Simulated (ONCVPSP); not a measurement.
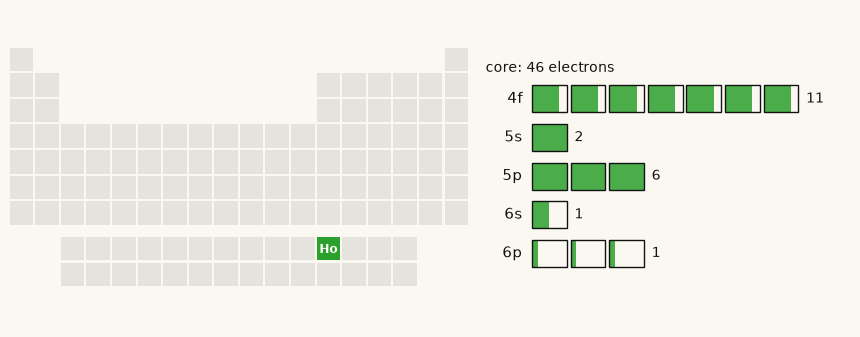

Figure 1. Left, the place of holmium in the periodic table; right, the valence shells of the reference configuration: a box for each of the 2l + 1 orbitals, shaded by the share of the shell that is filled, with the electron count at the right.

Ho: pseudopotential generation

- system: holmium (Ho, Z = 67), core [Kr] 4d10, reference valence 4f11 5s2 5p6 6s1 6p1, valence charge 21.
- method: ONCV potential, LDA (Perdew-Wang 92), scalar-relativistic, made with ONCVPSP 4.0.1

Input file:
```
# ATOM AND REFERENCE CONFIGURATION
# atsym  z   nc   nv     iexc    psfile
  Ho 67.00    9    5  -001012      upf
#
#   n    l    f
    1    0    2.00
    2    0    2.00
    2    1    6.00
    3    0    2.00
    3    1    6.00
    3    2   10.00
    4    0    2.00
    4    1    6.00
    4    2   10.00
    4    3   11.00
    5    0    2.00
    5    1    6.00
    6    0    1.00
    6    1    1.00
#
# PSEUDOPOTENTIAL AND OPTIMIZATION
# lmax
    3
#
#   l,   rc,      ep,       ncon, nbas, qcut
    0    2.30    0.00    4    9    4.50
    1    3.02    0.00    4    7    7.80
    2    2.15    0.33    4    8    4.40
    3    1.15    0.00    3    8   16.60
#
# LOCAL POTENTIAL
# lloc, lpopt,  rc(5),   dvloc0
    4    3    0.90   -1.00
#
# VANDERBILT-KLEINMAN-BYLANDER PROJECTORs
# l, nproj, debl
    0    2    3.80
    1    2    3.70
    2    2    1.40
    3    2    3.70
#
# MODEL CORE CHARGE
# icmod, fcfact, rcfact
    0    0.00    0.00
#
# LOG DERIVATIVE ANALYSIS
# epsh1, epsh2, depsh
   -3.00    5.00    0.02
#
# OUTPUT GRID
# rlmax, drl
    6.00    0.01
#
# TEST CONFIGURATIONS
# ncnf
    4
# nvcnf
#   n    l    f
    5
    4    3   11.00
    5    0    2.00
    5    1    6.00
    6    0    2.00
    6    1    0.00
#
    5
    4    3   11.00
    5    0    2.00
    5    1    6.00
    6    0    1.00
    6    1    0.00
#
    5
    4    3   11.00
    5    0    2.00
    5    1    6.00
    6    0    0.00
    6    1    0.00
#
    6
    4    3   11.00
    5    0    2.00
    5    1    6.00
    6    0    1.00
    6    1    0.00
    5    2    1.00
#
```

Command:
```bash
oncvpsp.x < Ho.dat > Ho.out
```

Output (extracts):
```
ONCVPSP  (Optimized Norm-Conservinng Vanderbilt PSeudopotential)
scalar-relativistic version 4.0.1

#   n    l    f        energy (Ha)
    1    0    2.00    -2.0378201E+03
    2    0    2.00    -3.4094295E+02
    2    1    6.00    -3.0216920E+02
    3    0    2.00    -7.6168943E+01
    3    1    6.00    -6.4321670E+01
    3    2   10.00    -4.9262175E+01
    4    0    2.00    -1.5067035E+01
    4    1    6.00    -1.1166378E+01
    4    2   10.00    -5.8978706E+00
    4    3   11.00    -1.7822808E-01
    5    0    2.00    -1.9135059E+00
    5    1    6.00    -1.0114626E+00
    6    0    1.00    -1.7653313E-01
    6    1    1.00    -6.8089770E-02

Reference configufation results
  iterations    43
  all-electron total energy (Ha)   -1.26081660D+04

Begin loop to  construct optimized pseudo wave functions
and semi-local pseudopoentials for all angular momenta

Calculating optimized projector #   1

 for l=   0

    Fraction of norm inside rc  0.977005
    Optimizing pswf for qcut=   4.49 a_B^-1,  ecut=  10.09 Ha
    Residual kinetic energy error=  1.78D-05 Ha

    Energy error per electron        Cutoff
         Ha          eV             Ha
         0.01000     0.27211        3.23
         0.00100     0.02721        4.31
         0.00010     0.00272        8.19
         0.00001     0.00027       17.83

Calculating optimized projector #   2

 for l=   0

    Fraction of norm inside rc  0.091290
    Optimizing pswf for qcut=   4.49 a_B^-1,  ecut=  10.09 Ha
    Residual kinetic energy error=  4.59D-05 Ha

    Energy error per electron        Cutoff
         Ha          eV             Ha
         0.01000     0.27211        2.54
         0.00100     0.02721        4.46
         0.00010     0.00272        9.13
         0.00001     0.00027       24.48

Calculating optimized projector #   1

 for l=   1

    Fraction of norm inside rc  0.985121
    Optimizing pswf for qcut=   7.80 a_B^-1,  ecut=  30.43 Ha
    Residual kinetic energy error=  1.88D-10 Ha

    Energy error per electron        Cutoff
         Ha          eV             Ha
         0.01000     0.27211        6.15
         0.00100     0.02721        8.03
         0.00010     0.00272        9.58
         0.00001     0.00027       10.86

Calculating optimized projector #   2

 for l=   1

    Fraction of norm inside rc  0.075578
    Optimizing pswf for qcut=   7.80 a_B^-1,  ecut=  30.43 Ha
    Residual kinetic energy error=  1.72D-11 Ha

    Energy error per electron        Cutoff
         Ha          eV             Ha
         0.01000     0.27211        3.74
         0.00100     0.02721        5.97
         0.00010     0.00272        7.79
         0.00001     0.00027        9.19

WARNING wellstate: moderately localized bound state found for n= 5 l=  2
WARNING scattering state with energy  0.05000000
WARNING will be used for the first projector

   Wellstate for l =  2  n =  6
     eigenvalue =   0.0500
     asymptotic potential =   0.5500
     half-point radius = 20.4446

   Wellstate for l =  2  n =  7
     eigenvalue =   1.4500
     asymptotic potential =   1.9500
     half-point radius =  4.9216

Calculating optimized projector #   1

 for l=   2

    Fraction of norm inside rc  0.068456
    Optimizing pswf for qcut=   4.41 a_B^-1,  ecut=   9.72 Ha
    Residual kinetic energy error=  7.00D-05 Ha

    Energy error per electron        Cutoff
         Ha          eV             Ha
         0.01000     0.27211        4.38
         0.00100     0.02721        7.03
         0.00010     0.00272        9.39
         0.00001     0.00027       24.76

Calculating optimized projector #   2

 for l=   2

    Fraction of norm inside rc  0.121202
    Optimizing pswf for qcut=   4.41 a_B^-1,  ecut=   9.72 Ha
    Residual kinetic energy error=  1.15D-03 Ha

    Energy error per electron        Cutoff
         Ha          eV             Ha
         0.01000     0.27211        7.43
         0.00100     0.02721        9.80
         0.00010     0.00272       15.40
         0.00001     0.00027       29.41

   Wellstate for l =  3  n =  6
     eigenvalue =   3.5218
     asymptotic potential =   4.0218
     half-point radius =  2.7245

Calculating optimized projector #   1

 for l=   3

    Fraction of norm inside rc  0.798636
    Optimizing pswf for qcut=  16.60 a_B^-1,  ecut= 137.71 Ha
    Residual kinetic energy error=  2.34D-05 Ha

    Energy error per electron        Cutoff
         Ha          eV             Ha
         0.01000     0.27211       94.13
         0.00100     0.02721      107.97
         0.00010     0.00272      120.53

Calculating optimized projector #   2

 for l=   3

    Fraction of norm inside rc  0.069991
    Optimizing pswf for qcut=  16.60 a_B^-1,  ecut= 137.71 Ha
    Residual kinetic energy error=  7.31D-07 Ha

    Energy error per electron        Cutoff
         Ha          eV             Ha
         0.01000     0.27211       89.89
         0.00100     0.02721      106.11
         0.00010     0.00272      118.37
         0.00001     0.00027      127.90

Construct Vanderbilt / Kleinmman-Bylander projectors

B matrix Hermiticity error, ll=   0
   1   2    1.5299E-04

  Orthonormal projector coefficients  1.4759E+01  1.2081E+00

B matrix Hermiticity error, ll=   1
   1   2    4.5481E-05

  Orthonormal projector coefficients  1.0330E+01  6.1829E-01

B matrix Hermiticity error, ll=   2
   1   2    3.6880E-05

  Orthonormal projector coefficients  8.3822E+00  9.4456E-01

B matrix Hermiticity error, ll=   3
   1   2   -7.7788E-04

  Orthonormal projector coefficients -2.0845E+01 -5.4329E+00

Pseudoatom total energy -167.424074

Diagnostic tests using Vanderbilt-Kleinman-Bylander pseudopotentials
  1 or more projectors used as specified by nproj input data

   l    rcore       rmatch      e in        delta e   norm test  slope test

   0   2.3037135   2.3736592  -1.9135059   0.0000017   1.0002075   1.0001963
   0   2.3037135   2.3736592  -0.1765331   0.0000009   1.0000180   1.0000139

   1   3.0334412   3.1255430  -1.0114626   0.0000002   1.0000969   1.0000917
   1   3.0334412   3.1255430  -0.0680898   0.0000004   1.0000114   1.0000093

   2   2.1570026   2.2224939   0.0500000   0.0000022   1.0000815   1.0000815
   2   2.1570026   2.2224939   1.4500000   0.0000053   1.0002343   1.0002343

   3   1.1509665   1.1859124  -0.1782281  -0.0000026   1.0002915   1.0002547
   3   1.1509665   1.1859124   3.5217719   0.0001151   1.0005007   1.0005007

 Testing for bound ghosts
   n   l    E NL Schr. Eq   E Basis Diag.   E Cutoff

       0                       -3.179064     66.24  WARNING - GHOST(-)
   1   0       -1.913504       -1.913489     66.24
   2   0       -0.176532       -0.158462     66.24

   2   1       -1.011462       -1.010896     24.50
   3   1       -0.068089       -0.053269     24.50

   3   2       -0.084273       -0.070521     73.96

   4   3       -0.178231       -0.173228    293.53

 Testing for highly-localized positive-energy ghosts
       l    <radius>/rc     E Basis Diag.   E Cutoff

       1        0.450085        2.360904     24.50  WARNING - GHOST(+)

Test configuration 0

   n   l     f        eae           eps        diff
   1   0  2.0000-2037.82011184
   2   0  2.0000 -340.94294613
   2   1  6.0000 -302.16919696
   3   0  2.0000  -76.16894313
   3   1  6.0000  -64.32167038
   3   2 10.0000  -49.26217483
   4   0  2.0000  -15.06703520
   4   1  6.0000  -11.16637770
   4   2 10.0000   -5.89787058
   4   3 11.0000   -0.17822808   -0.17823069   -2.61D-06
   5   0  2.0000   -1.91350595   -1.91350425    1.70D-06
   5   1  6.0000   -1.01146255   -1.01146232    2.37D-07
   6   0  1.0000   -0.17653313   -0.17653223    9.05D-07
   6   1  1.0000   -0.06808977   -0.06808940    3.73D-07

    Total energies and differences
      AE_ref= -1.26081660D+04  AE_tst= -1.26081660D+04  dif=  0.00D+00
      PS_ref= -1.67424074D+02  PS_tst= -1.67424074D+02  dif=  9.08D-11
      PSP excitation error= -9.08D-11

Test configuration 1

   n   l     f        eae           eps        diff
   1   0  2.0000-2037.76526043
   2   0  2.0000 -340.88858056
   2   1  6.0000 -302.11479225
   3   0  2.0000  -76.11526469
   3   1  6.0000  -64.26798218
   3   2 10.0000  -49.20841192
   4   0  2.0000  -15.01294586
   4   1  6.0000  -11.11216368
   4   2 10.0000   -5.84347317
   4   3 11.0000   -0.12351623   -0.12297387    5.42D-04
   5   0  2.0000   -1.85706143   -1.85755785   -4.96D-04
   5   1  6.0000   -0.95563991   -0.95600532   -3.65D-04
   6   0  2.0000   -0.14481748   -0.14484970   -3.22D-05

    Total energies and differences
      AE_ref= -1.26081660D+04  AE_tst= -1.26082707D+04  dif= -1.05D-01
      PS_ref= -1.67424074D+02  PS_tst= -1.67528522D+02  dif= -1.04D-01
      PSP excitation error= -3.17D-04

Test configuration 2

   n   l     f        eae           eps        diff
   1   0  2.0000-2038.00829892
   2   0  2.0000 -341.13057042
   2   1  6.0000 -302.35691782
   3   0  2.0000  -76.35589093
   3   1  6.0000  -64.50863609
   3   2 10.0000  -49.44919471
   4   0  2.0000  -15.25415968
   4   1  6.0000  -11.35358723
   4   2 10.0000   -6.08519938
   4   3 11.0000   -0.36571770   -0.36572490   -7.20D-06
   5   0  2.0000   -2.10185733   -2.10169446    1.63D-04
   5   1  6.0000   -1.19960547   -1.19966094   -5.55D-05
   6   0  1.0000   -0.33890062   -0.33887850    2.21D-05

    Total energies and differences
      AE_ref= -1.26081660D+04  AE_tst= -1.26080304D+04  dif=  1.36D-01
      PS_ref= -1.67424074D+02  PS_tst= -1.67288711D+02  dif=  1.35D-01
      PSP excitation error=  2.35D-04

Test configuration 3

   n   l     f        eae           eps        diff
   1   0  2.0000-2038.29116349
   2   0  2.0000 -341.41148202
   2   1  6.0000 -302.63803572
   3   0  2.0000  -76.63455225
   3   1  6.0000  -64.78733879
   3   2 10.0000  -49.72810476
   4   0  2.0000  -15.53372133
   4   1  6.0000  -11.63347118
   4   2 10.0000   -6.36553896
   4   3 11.0000   -0.64649178   -0.64758822   -1.10D-03
   5   0  2.0000   -2.38627640   -2.38521460    1.06D-03
   5   1  6.0000   -1.48183516   -1.48141844    4.17D-04

    Total energies and differences
      AE_ref= -1.26081660D+04  AE_tst= -1.26075887D+04  dif=  5.77D-01
      PS_ref= -1.67424074D+02  PS_tst= -1.66847050D+02  dif=  5.77D-01
      PSP excitation error=  2.57D-04

Test configuration 4

   n   l     f        eae           eps        diff
   1   0  2.0000-2037.74418721
   2   0  2.0000 -340.86559674
   2   1  6.0000 -302.09185085
   3   0  2.0000  -76.09319340
   3   1  6.0000  -64.24589676
   3   2 10.0000  -49.18609645
   4   0  2.0000  -14.99019508
   4   1  6.0000  -11.08918335
   4   2 10.0000   -5.82004406
   4   3 11.0000   -0.09935128   -0.10036493   -1.01D-03
   5   0  2.0000   -1.83000239   -1.83169929   -1.70D-03
   5   1  6.0000   -0.93053530   -0.93066860   -1.33D-04
   6   0  1.0000   -0.13959916   -0.13975703   -1.58D-04
   5   2  1.0000   -0.03509493   -0.03500956    8.54D-05

    Total energies and differences
      AE_ref= -1.26081660D+04  AE_tst= -1.26081686D+04  dif= -2.62D-03
      PS_ref= -1.67424074D+02  PS_tst= -1.67425560D+02  dif= -1.49D-03
      PSP excitation error= -1.14D-03
```

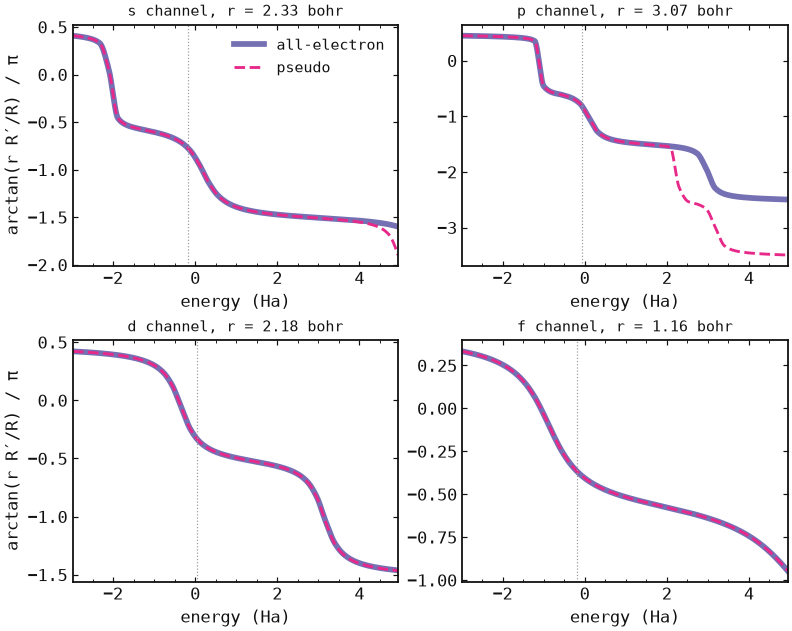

Figure 2. Unwrapped phase arctan(r R′/R) in units of π against energy, all-electron (solid) and pseudo (dashed); the pseudo phase is matched to the all-electron one at the reference energy. Here R(r) is the radial function. A near-vertical step is a level narrower than the spacing of the points behind the curves. The dotted line marks the reference energy of the channel.

- First channel to depart above its reference energy: the p channel: its phase error passes 0.05 rad 2.1 Ha above its reference energy, against 4.2 Ha for s.
- Ghost states: Going away from the reference energies, the phases part by more than π/2 in: p at about 2.2 Ha (above its reference energy, pseudo phase lower, at the flagged ghost). Such a step is either a state that only one of the two atoms has or an ordinary level shifted in energy. The separate test gives: GHOST(-) flagged for s at -86.5 eV; GHOST(+) flagged for p at 64.2 eV. The bound ghosts lie below the range of the plot.
- Range over which the phases agree within 0.05 rad: s: up to about 4.0 Ha; p: up to about 2.1 Ha; d: over the whole range drawn; f: over the whole range drawn.

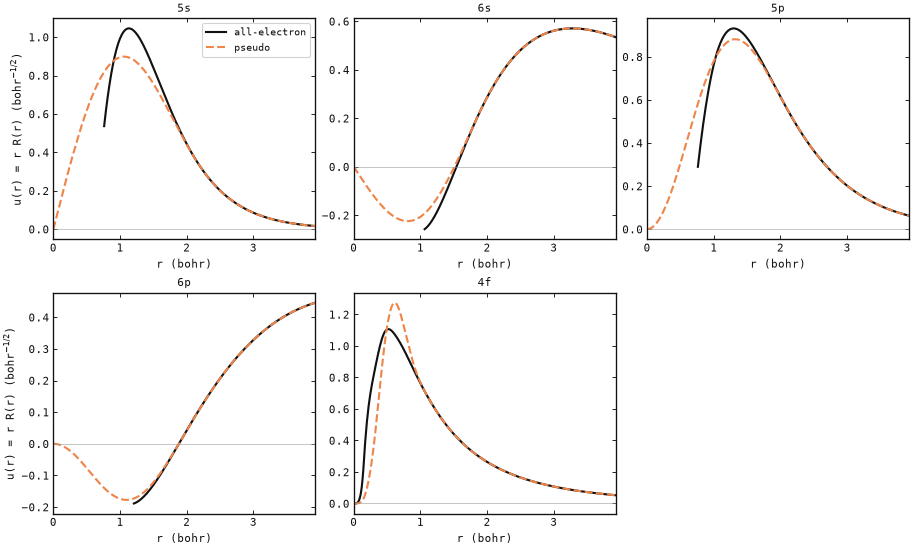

Figure 3. All-electron valence functions (solid) with their pseudo partners (dashed). The innermost oscillations of some all-electron curves aren't drawn. Reference configuration 4f11 5s2 5p6 6s1 6p1.

- Matching radii: 5s at 2.30 bohr; 6s at 2.30 bohr; 5p at 3.02 bohr; 6p at 3.02 bohr; 4f at 1.15 bohr. The curves merge smoothly, so the plot gives these only roughly.
- Nodes of the pseudo-waves: 5s has no node; 6s has a node at about 1.5 bohr; 5p has no node; 6p has a node at about 1.9 bohr; 4f has no node. A node in 6s and 6p is expected, since a lower shell of the same l is also in the valence and the two must stay orthogonal.
- Cutoffs needed: 108 Ha (loose) and 121 Ha (tight), as the cutoffs at which the residual kinetic energy of the hardest occupied pseudo-wave falls to 1 and 0.1 mHa per electron. The potential isn't sound: its ghost test gives GHOST(-) flagged for s at -86.5 eV; GHOST(+) flagged for p at 64.2 eV.

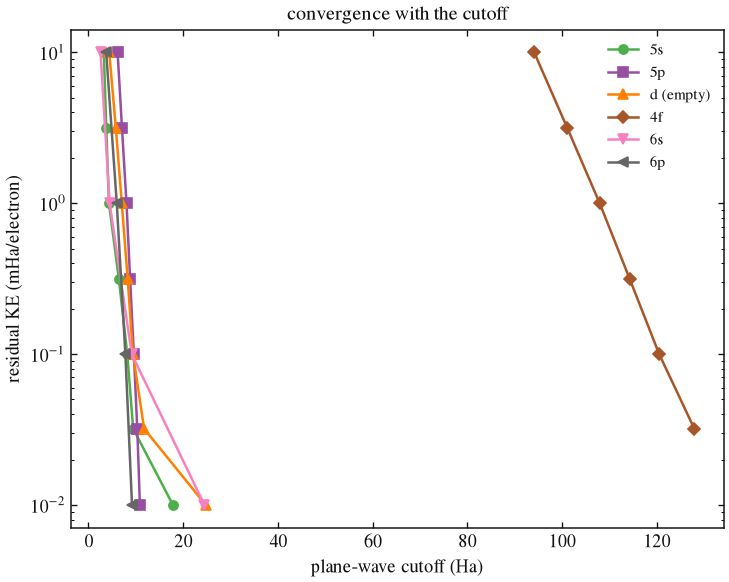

Figure 4. Residual kinetic energy of the pseudo-waves (the first of each channel, and further valence shells) beyond the plane-wave cutoff, as the generator prints it.

- Hardest wave at 1 mHa per electron: 4f, with rc = 1.15 bohr and qcut = 16.6 1/bohr. The optimisation minimises, but can't always remove, the kinetic energy above qcut²/2 = 137.8 Ha, and a larger rc would as a rule soften the wave at some cost in transferability.
- Cutoffs for 1 mHa per electron: 4f: 108 Ha; 5p: 8.0 Ha; d (empty): 7.0 Ha; 6p: 6.0 Ha; 6s: 4.5 Ha; 5s: 4.3 Ha.
- Cutoffs for the occupied states: 108 Ha for 1 mHa and 121 Ha for 0.1 mHa per electron. The first is set by 4f.

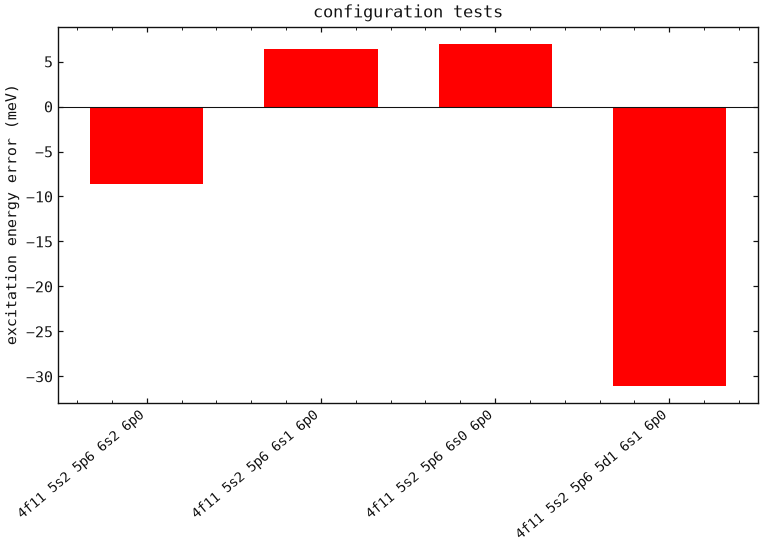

Figure 5. Errors, all-electron minus pseudo, of the energies of valence configurations relative to the unpolarised reference 4f11 5s2 5p6 6s1 6p1.

- Worst configuration: 4f11 5s2 5p6 5d1 6s1 6p0 (neutral): the error is -31 meV on an all-electron energy of -0.07 eV relative to the reference, or 43 %.
- Configurations within 10 meV and within 50 meV: 3 and 4 of 4.
- Errors in meV: 4f11 5s2 5p6 6s2 6p0: -8.6; 4f11 5s2 5p6 6s1 6p0: +6.4; 4f11 5s2 5p6 6s0 6p0: +7.0; 4f11 5s2 5p6 5d1 6s1 6p0: -31.

Results in brief:

- outcome: generated, with a ghost state
- cutoffs needed: 108 Ha and 121 Ha (the cutoffs at which the residual kinetic energy of the hardest occupied pseudo-wave falls to 1 and 0.1 mHa per electron)
- ghost test: GHOST(-) flagged for s at -86.5 eV; GHOST(+) flagged for p at 64.2 eV
- largest excitation error: -31 meV (all-electron minus pseudo) for 4f11 5s2 5p6 5d1 6s1 6p0, out of 4 test configurations
- clearest signs, in the scattering phases, of states that the all-electron atom lacks: p near 2.4 Ha
- range over which the phases arctan(r R′/R) at the test radius agree within 0.05 rad (a looser test near the poles than one of phase shifts): s: up to about 4.0 Ha; p: up to about 2.1 Ha; d: over the whole range computed; f: over the whole range computed
- hardware: 1 CPU thread, shared host
- wall time: 5.2 s

Remarks:

The potential has a bound ghost state, so it can't be used as it stands. Warnings of the program, in the generation or the tests: wellstate: moderately localized bound state found for n= 5 l= 2.
